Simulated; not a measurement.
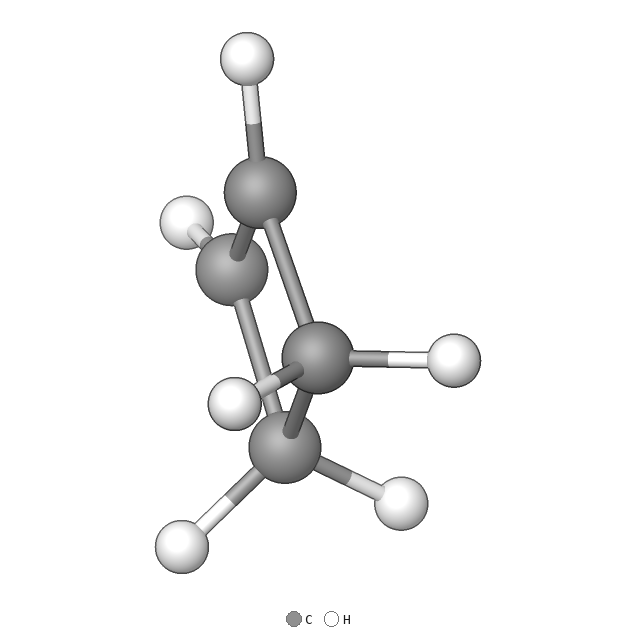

(Drawn from a calculation with the program.)

Rendered structure (ball-and-stick style).

Geometry: a fixed input geometry, not necessarily a minimum.

Identify the structure.

It has 10 atoms: 4 carbon and 6 hydrogen (C₄H₆). SMILES: `C1=CCC1`. Independent rings (smallest set): 1 of 4 members. Among its groups: alkene.
